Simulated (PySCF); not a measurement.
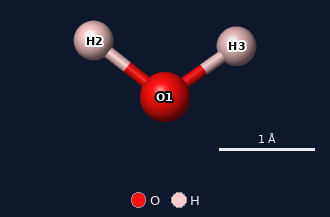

The input geometry (ball-and-stick view, seen at a tilt; atoms are numbered from 1 in the order of the input). Bond lengths as drawn: H–O 0.96 Å.

Frequency calculation of H$_{2}$O

- system: H$_{2}$O
- method: RKS PBE0-D4/def2-TZVP, density fitting (PySCF 2.14.0)

The geometry comes from this level: PBE0-D4/def2-TZVP.

Input file
```python
import json, numpy as np
from pyscf import gto, scf, dft, mp, cc
EV, BOHR = 27.211386245988, 0.529177210903
mol = gto.M(atom="""
O 0.015847 -0.867693 0.183007
H -0.829379 -1.190732 -0.136207
H -0.010749 -0.996780 1.133432
""", basis="def2-tzvp", charge=0, spin=0, max_memory=7225, verbose=0)
def mean_field(mol, dm=None):
    mf = dft.RKS(mol, xc="pbe0").density_fit()
    mf.conv_tol = 1e-9; mf.grids.level = 4
    mf.kernel(dm0=dm)
    if not mf.converged: mf = mf.newton().run(mf.mo_coeff, mf.mo_occ)
    assert mf.converged
    return mf
def d4(mol):
    from pyscf.dispersion.dftd4 import DFTD4Dispersion
    real = gto.M(atom=[(mol.atom_pure_symbol(i), mol.atom_coord(i)) for i in range(3)], unit='B', charge=mol.charge, spin=None, basis='def2-svp', verbose=0)
    r = DFTD4Dispersion(real, xc="pbe0", atm=True).get_dispersion(grad=True); return r["energy"], r["gradient"]
def energy_and_gradient(mol, dm=None):
    mf = mean_field(mol, dm); e, g = d4(mol)
    return mf, (mf.e_tot + e) * EV, (mf.nuc_grad_method().kernel()[:3] + g) * EV / BOHR
out = {}
from pyscf.hessian import thermo
mf = mean_field(mol); n = mol.natm; h = mf.Hessian().kernel(); x0 = mol.atom_coords()
for i in range(n):
    for a in range(3):
        g = []
        for s in (1, -1):
            x = x0.copy(); x[i, a] += s * 0.005; g.append(d4(mol.set_geom_(x, unit='B', inplace=False))[1])
        h[i, :, a, :] += (g[0] - g[1]) / 0.01
for i in range(n): h[i, i] -= h[i].sum(0)  # translational sum rule: the analytic Hessian lacks the grid's response
w = thermo.harmonic_analysis(mol, h, imaginary_freq=False)['freq_wavenumber']; r = w[w > 0] * 1.239842e-4; T = [298.15, 498.15, 698.15, 898.15]
print("Vibrations: " + " ".join(f"{a:.2f}" for a in w) + f" cm⁻¹, zero-point energy {r.sum() / 2:.6f} eV")
A = [r.sum() / 2 + 8.617333e-5 * t * np.log(1 - np.exp(-r / 8.617333e-5 / t)).sum() for t in T]
out.update(energy=(mf.e_tot + d4(mol)[0]) * EV, converged=True, hessian=(h.transpose(0, 2, 1, 3).reshape(3 * n, -1) * EV / BOHR**2).round(5).tolist(), temperatures=T, free_energy=A)
out['s2'] = mf.spin_square()[0]; out['nelec'] = mol.nelec
print(f"Total energy {out['energy']:.6f} eV, <S^2> {out['s2']:.4f}")
json.dump(out, open("out.json", "w"), default=float)
```

Run on 4 threads of Arm Neoverse V1, 23 GiB of memory available, shared host.

Launch command:
```bash
OMP_NUM_THREADS=4 python run.py
```

Log
```
Vibrations: 1622.96 3852.21 3959.84 cm⁻¹, zero-point energy 0.584896 eV
Total energy -2078.338025 eV, <S^2> 0.0000
```

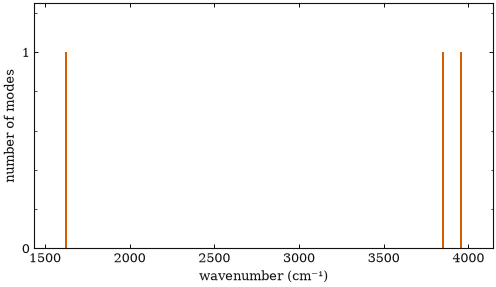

Harmonic vibrational wavenumbers from the force constants; neighbouring modes closer than 11 cm⁻¹ are counted in one stick. 3 modes from 1623 to 3960 cm⁻¹, none imaginary.

Key numbers

```csv
quantity,value
outcome,converged
total energy,−2078.3380 eV
wall time,3.7 s (CPU time 10 s)
peak memory,0.58 GiB
```
